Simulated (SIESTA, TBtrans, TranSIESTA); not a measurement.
# Transport through Rh chain with one bond drawn out by 2.0 Å, part 4 of 4

Wanted: T(E) and the current-voltage curve of Rh chain with one bond drawn out by 2.0 Å. The current runs along the third cell vector; the first and last atoms are layers of the leads.

SIESTA 5.4.2, TranSIESTA 5.4.2 and TBtrans 5.4.2; PBE, numerical atomic orbitals (SZP), PseudoDojo norm-conserving files converted to PSML; Green functions with half-infinite leads (the session's first sound run).

So far, transmission at the Fermi level: step 4 (transmission at zero bias, case first run) 0.405; step 8 (bias 0.5 V) 0.400; step 10 (bias 0.75 V) 0.394; step 11 (bias 1 V) 0.386; step 12 (bias 1.25 V) 0.374.

### Step 14. Transmission and current under bias, bias 1.5 V

This step: PBE, numerical atomic orbitals (SZP), PseudoDojo norm-conserving files converted to PSML; open system by non-equilibrium Green functions (TBtrans 5.4.2).

The input, TBT.fdf:

```
TS.Voltage 1.5 eV
%block TBT.k
  1 0 0 0.0
  0 1 0 0.0
  0 0 1 0.0
%endblock TBT.k
%block TBT.Contour.line
  from -2.0125 eV to 2.0125 eV
  delta 0.025 eV
  method mid-rule
%endblock TBT.Contour.line
TBT.T.Bulk true
TBT.DOS.Gf true
TBT.T.Eig 3
TBT.Elecs.Eta 0.0001 eV
TBT.DOS.A true
TBT.Current.Orb true
%include DEV.fdf
```

Command:

```
$ OMP_NUM_THREADS=1 mpirun -n 4 tbtrans TBT.fdf > main.tbt1.5.out
```

The program printed:

```text
[set-up: chosen lines alone; mixer, timer, moment and ruler lines and repeats of a warning are left out throughout]
                           *  WELCOME TO TBtrans  *
reinit: Reading from file TBT.fdf
reinit: System Label: DEV
tbt: Number of transport k-points = 1
tbt: Electronic temperature (reference)             =  300.0000 K
tbt: Voltage                                        =    1.5000 Volts
tbt:           >> Electrodes <<
tbt: >> Left
tbt:   Chemical shift                               =    0.750000 eV
tbt:   Electronic temperature                       =  300.000000 K
[...]
tbt:   Chemical shift                               =   -0.750000 eV
tbt:   Electronic temperature                       =  300.000000 K
tbt:   Electrode self-energy imaginary Eta          =  0.1000E-03 eV
ts:              >> TBtrans contour <<
 Left principal cell is perfect!
 Right principal cell is perfect!
Region (4): [A]-device
  [ 5 -- 8 ]
  [ 1 -- 4 ]
  [ 5 -- 7 ]
  [ 9 -- 12 ]
  [ 6 -- 8 ]
Region (3): [TRI] device region
tbt: [memory] sum of electrode and sparse: 503.172 kB
tbt: Estimated file size of DEV.TBT.nc: 1.229 MB
[...]
Currents (ensure entire Fermi function window):
Left -> Right, V [V] / I [A]:  1.50000     V / 0.210410E-04 A
Left -> Right, V [V] / P [W]:  1.50000     V / -.119910E-04 W
```

Wall time 1.9 s (4 MPI ranks of Arm Neoverse N1, shared host); peak memory 0.2 GiB.

One spin; bias 1.5 V. The transmission by energy, zero at the mean Fermi level:

```csv
energy (eV),transmission
-2.000,0.0174
-1.800,0.0316
-1.600,0.0472
-1.400,0.0653
-1.200,0.0852
-1.000,0.110
-0.800,0.162
-0.675,0.661
-0.600,0.0302
-0.400,0.190
-0.200,0.275
0.000,0.350
0.200,0.432
0.400,0.512
0.600,0.585
0.800,0.633
1.000,0.663
1.200,0.688
1.400,0.716
1.600,0.749
1.800,0.788
2.000,0.826
```

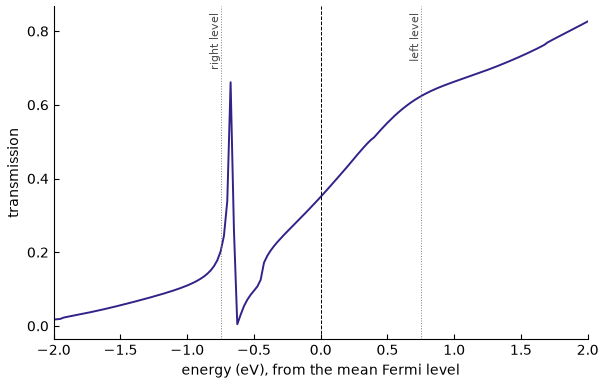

Transmission, plotted against energy.

The current is 42.1 μA for both spins, so I/V is 0.362 G0. TBtrans prints one spin, half of that.

### Step 15. The series together

Results by setting:

```
bias (V)  current (A, both spins)
    0.25                  7.81e-6
     0.5                  1.55e-5
    0.75                  2.30e-5
       1                  3.05e-5
    1.25                  3.90e-5
     1.5                  4.21e-5
```

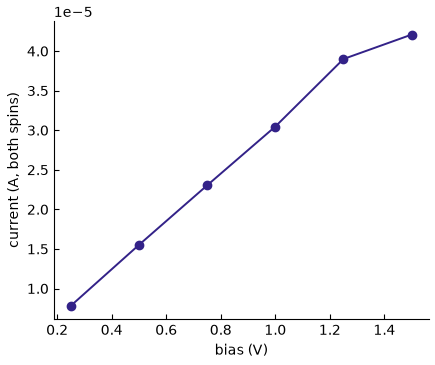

The series as plots.

The runs together. Table of transmission by energy, zero at the mean Fermi level:

```
energy (eV)    0.25     0.5    0.75       1    1.25     1.5
     -2.000  0.0166  0.0165  0.0165  0.0164  0.0164  0.0174
     -1.500  0.0259  0.0267  0.0395  0.0442  0.0477  0.0560
     -1.000   0.184   0.101  0.0952  0.0940  0.0951   0.110
     -0.500   0.287   0.287   0.291   0.302   0.336  0.0958
      0.000   0.403   0.400   0.394   0.386   0.374   0.350
      0.500   0.525   0.523   0.519   0.514   0.508   0.551
      1.000   0.618   0.616   0.619   0.623   0.631   0.663
      1.500   0.717   0.718   0.721   0.724   0.729   0.732
      2.000   0.816   0.816   0.817   0.819   0.821   0.826
```

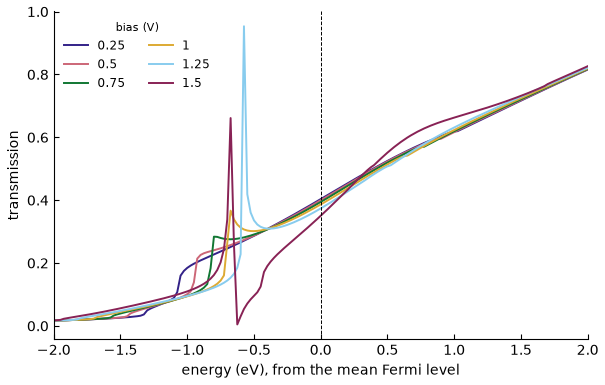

Transmission against energy.

### Step 16. Current against voltage, case first run

This step: PBE, numerical atomic orbitals (SZP), PseudoDojo norm-conserving files converted to PSML; open system by non-equilibrium Green functions (SIESTA post-processed).

The currents of all voltages are gathered, beside the estimate that a fixed zero-bias T(E) would give.

Table of current through one cell, both spins by bias:

| bias (V) | self-consistent (μA) | from the zero-bias transmission (μA) |
| --- | --- | --- |
| 0.000 | 0 | 0 |
| 0.250 | 7.81 | 7.84 |
| 0.500 | 15.5 | 15.7 |
| 0.750 | 23.0 | 23.5 |
| 1.000 | 30.5 | 31.4 |
| 1.250 | 39.0 | 39.3 |
| 1.500 | 42.1 | 47.1 |

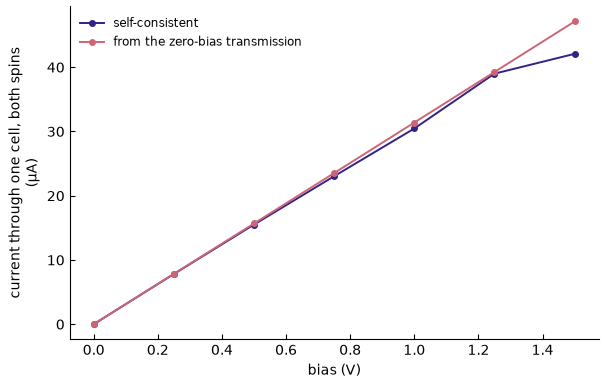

Current through one cell, both spins, plotted against bias.

### Step 17. Self-consistent junction, 0 V: xc = "BLYP"

This step: BLYP, numerical atomic orbitals (SZP), PseudoDojo norm-conserving files converted to PSML; open system by non-equilibrium Green functions (TranSIESTA 5.4.2).

Changed here: functional BLYP. The functional moves the levels of the channel against the Fermi level. The pseudopotentials stay those of the first functional, a mismatch that the program tolerates. The electrode was run again at this level first.

The input, DEV.fdf:

```
SystemLabel DEV
NumberOfAtoms 12
NumberOfSpecies 1
%block ChemicalSpeciesLabel
  1 45 Rh
%endblock ChemicalSpeciesLabel
LatticeConstant 1.0 Ang
%block LatticeVectors
  9.000000 0.000000 0.000000
  0.000000 9.000000 0.000000
  0.000000 0.000000 29.600000
%endblock LatticeVectors
AtomicCoordinatesFormat Ang
%block AtomicCoordinatesAndAtomicSpecies
  4.500000 4.500000 1.150000 1
  4.500000 4.500000 3.450000 1
  4.500000 4.500000 5.750000 1
  4.500000 4.500000 8.050000 1
  4.500000 4.500000 10.350000 1
  4.500000 4.500000 12.650000 1
  4.500000 4.500000 16.950000 1
  4.500000 4.500000 19.250000 1
  4.500000 4.500000 21.550000 1
  4.500000 4.500000 23.850000 1
  4.500000 4.500000 26.150000 1
  4.500000 4.500000 28.450000 1
%endblock AtomicCoordinatesAndAtomicSpecies
XC.Functional GGA
XC.Authors BLYP
PAO.BasisSize SZP
PAO.EnergyShift 0.01 Ry
PAO.SplitNorm 0.15
Mesh.Cutoff 300 Ry
ElectronicTemperature 300 K
Spin non-polarized
MaxSCFIterations 200
SCF.MustConverge true
SCF.DM.Tolerance 0.002
SCF.H.Tolerance 0.03 eV
TS.SCF.DM.Tolerance 0.0001
TS.SCF.H.Tolerance 2.205e-04 Ry
SCF.Mixer.Method Pulay
SCF.Mixer.Weight 0.1
SCF.Mixer.History 10
WriteMullikenPop 1
%block kgrid.MonkhorstPack
  1 0 0 0.0
  0 1 0 0.0
  0 0 6 0.0
%endblock kgrid.MonkhorstPack
%block TS.Elecs
  Left
  Right
%endblock TS.Elecs
%block TS.Elec.Left
  HS ELEC.TSHS
  DM-init bulk
  chemical-potential Left
  semi-inf-direction -A3
  electrode-position 1
  bulk true
  Eta 0.0001 eV
  Out-of-core true
  tbt.Out-of-core false
%endblock TS.Elec.Left
%block TS.Elec.Right
  HS ELEC.TSHS
  DM-init bulk
  chemical-potential Right
  semi-inf-direction +A3
  electrode-position end -1
  bulk true
  Eta 0.0001 eV
  Out-of-core true
  tbt.Out-of-core false
%endblock TS.Elec.Right
%block TS.ChemPots
  Left
  Right
%endblock TS.ChemPots
%block TS.ChemPot.Left
  mu V/2
  contour.eq
    begin
      C-Left
      T-Left
    end
%endblock TS.ChemPot.Left
%block TS.Contour.C-Left
  part circle
  from -100.0 eV + V/2 to -10 kT + V/2
  points 40
  method g-legendre
%endblock TS.Contour.C-Left
%block TS.Contour.T-Left
  part tail
  from prev to inf
  points 10
  method g-fermi
%endblock TS.Contour.T-Left
%block TS.ChemPot.Right
  mu -V/2
  contour.eq
    begin
      C-Right
      T-Right
    end
%endblock TS.ChemPot.Right
%block TS.Contour.C-Right
  part circle
  from -100.0 eV - V/2 to -10 kT - V/2
  points 40
  method g-legendre
%endblock TS.Contour.C-Right
%block TS.Contour.T-Right
  part tail
  from prev to inf
  points 10
  method g-fermi
%endblock TS.Contour.T-Right
TS.Elecs.Neglect.Principal true
TS.Contours.Eq.Pole 2.5 eV
%block TS.Contours.nEq
  neq
%endblock TS.Contours.nEq
%block TS.Contour.nEq.neq
  part line
  from -|V|/2 - 5 kT to |V|/2 + 5 kT
  delta 0.02 eV
  method mid-rule
%endblock TS.Contour.nEq.neq
SaveElectrostaticPotential true
DM.UseSaveDM true
SolutionMethod transiesta
TS.Voltage 0 eV
TS.SCF.dQ.Converge false
TS.Contours.nEq.Eta 0.005 eV
```

Command:

```
$ OMP_NUM_THREADS=1 mpirun -n 4 siesta DEV.fdf > main.v0.scf0.out
```

The program printed:

```text
[...]
initatomlists: Number of atoms, orbitals, and projectors:     12   156   216
siesta: k-grid: Number of k-points = 4
ts: Voltage                                         =    0.0000 Volts
Attempting to read DM, EDM from TSDE file... Failed...
Attempting to read DM from file... Failed...
InitMesh: MESH = 96 x 96 x 320 = 2949120
[...]
iscf     Eharris(eV)        E_KS(eV)     FreeEng(eV)     dDmax    Ef(eV) dHmax(eV)
[...]
ts-scf:   16   -48264.742163   -48264.755609   -48264.755609  0.000707 -4.197540  0.059121
[...]
ts-q:    67.147    67.254     0.790    67.254     0.790 -0.199E-01
ts-scf:   19   -48264.735149   -48264.736486   -48264.736486  0.000070 -4.197540  0.002616
[...]
SCF Convergence by DM+H criterion
max |DM_out - DM_in|         :     0.0000696700
max |H_out - H_in|      (eV) :     0.0026158309
     Q(TS) - Q(dev)          :    -0.0198894453
SCF cycle converged after 19 iterations
Total charge                  [Q]  :    203.98011
Excess charge                [dQ]  : -1.98894E-02
siesta:         Total =  -38202.783554
siesta:         Fermi =      -4.197540
dhscf: Vacuum level (max, mean) =    0.076867   -0.060283 eV
Job completed
```

It took 63 s on 4 MPI ranks; peak memory 1 GiB.

This step gave:

```yaml
excess_charge_of_the_open_region: -0.0199 e
```

The open region is not held to a fixed charge; it ends 0.020 electron under neutrality, which is small.

### Step 18. Transmission at zero bias: xc = "BLYP"

This step: BLYP, numerical atomic orbitals (SZP), PseudoDojo norm-conserving files converted to PSML; open system by non-equilibrium Green functions (TBtrans 5.4.2).

Edit TBT.fdf of step 14 so:

```diff
@@ -1,2 +1,2 @@
-TS.Voltage 1.5 eV
+TS.Voltage 0 eV
 %block TBT.k
```

Command:

```
$ OMP_NUM_THREADS=1 mpirun -n 4 tbtrans TBT.fdf > main.v0.tbt0.out
```

The program printed:

```text
[set-up: chosen lines alone; mixer, timer, moment and ruler lines and repeats of a warning are left out throughout]
                           *  WELCOME TO TBtrans  *
reinit: Reading from file TBT.fdf
reinit: System Label: DEV
tbt: Number of transport k-points = 1
tbt: Electronic temperature (reference)             =  300.0000 K
tbt: No applied bias
tbt:           >> Electrodes <<
tbt: >> Left
tbt:   Chemical shift                               =    0.000000 eV
tbt:   Electronic temperature                       =  300.000000 K
[...]
tbt:   Chemical shift                               =    0.000000 eV
tbt:   Electronic temperature                       =  300.000000 K
tbt:   Electrode self-energy imaginary Eta          =  0.1000E-03 eV
ts:              >> TBtrans contour <<
 Left principal cell is perfect!
 Right principal cell is perfect!
Region (4): [A]-device
  [ 5 -- 8 ]
  [ 1 -- 4 ]
  [ 5 -- 6 ]
  [ 9 -- 12 ]
  [ 7 -- 8 ]
Region (3): [TRI] device region
tbt: [memory] sum of electrode and sparse: 455.672 kB
tbt: Estimated file size of DEV.TBT.nc: 1.229 MB
[...]
Currents (ensure entire Fermi function window):
Left -> Right, V [V] / I [A]:  0.00000     V /  0.00000     A
Left -> Right, V [V] / P [W]:  0.00000     V /  0.00000     W
```

Run time: 1.9 s. Hardware: 4 MPI ranks; peak memory 0.21 GiB.

Numbers from this step:

| Item | Value |
| --- | --- |
| transmission at the Fermi level | 0.4092 |
| open channels of the lead | 5.989 |
| conductance | 0.4091 G₀ |
| thermopower | -4.016 μV/K |

One spin. The transmission by energy, zero at the Fermi level:

```
energy (eV)  transmission
    -2.0000        0.0169
    -1.7500        0.0207
    -1.5000        0.0260
    -1.2500        0.0368
    -1.0000         0.179
    -0.7500         0.243
    -0.5000         0.297
    -0.2500         0.353
     0.0000         0.409
     0.2500         0.464
     0.5000         0.516
     0.7500         0.561
     1.0000         0.599
     1.2500         0.638
     1.5000         0.685
     1.7500         0.732
     2.0000         0.778
```

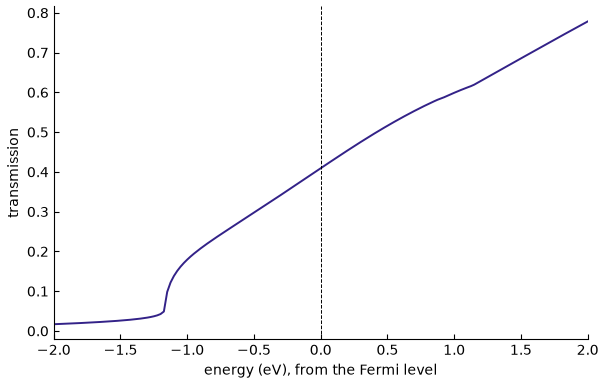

Transmission, plotted against energy.

The conductance is 0.409 G0, 1.1 % over that of the case first run.

### Step 19. The I-V curve, case functional BLYP

This step: BLYP, numerical atomic orbitals (SZP), PseudoDojo norm-conserving files converted to PSML; open system by non-equilibrium Green functions (SIESTA post-processed).

Table of current through one cell, both spins by bias:

| bias (V) | self-consistent (μA) | from the zero-bias transmission (μA) |
| --- | --- | --- |
| 0.000 | 0 | 0 |
| 0.250 | 7.90 | 7.92 |
| 0.500 | 15.6 | 15.8 |

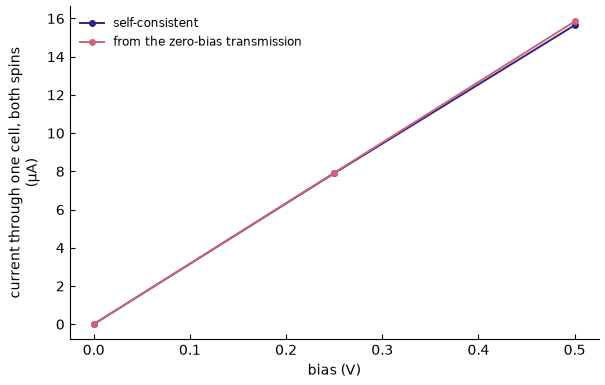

Current through one cell, both spins against bias.

### Step 20. What came out

```json
{"conductance, first run": "0.405 G₀", "conductance, functional BLYP": "0.409 G₀", "current at 1.5 V, first run": "42.1 μA", "current at 0.5 V, functional BLYP": "15.6 μA"}
```

In words: The junction conducts 0.405 G0 at zero bias and carries 42.1 μA at 1.5 V. In the case first run the junction passes 7.2 % of what the lead's channels allow (their thermal mean is 5.60). At 1.5 V the self-consistent current is 0.89 times what the zero-bias transmission gives. The geometry stands as built, unrelaxed; at zero bias the first case bears forces up to 1.1 eV/Å on atoms away from the electrode layers. No spin polarisation was allowed, although thin structures of Rh can carry moments. The leads are evenly spaced chains of single atoms, an idealisation: real ones can dimerise or buckle, and some carry moments. Of the session's 24 records, 7 are not shown: repeated electrode runs and relaxations, cycles of the same form as earlier ones, some side tests of settings, or summaries that rest on unsound runs.

[Logs are printed without paths, hosts, clocks, repeated set-up lines and the standing remarks that a program may print on its own settings, such as how far it seeks lower states.]

[Hosts, paths, dates, database ids (printed as entryN), source tags and the programs' standing remarks are cut or masked in the printed files.]

[The hand estimate by Mott's formula is printed only where it lies within 25 % of the full integral.]
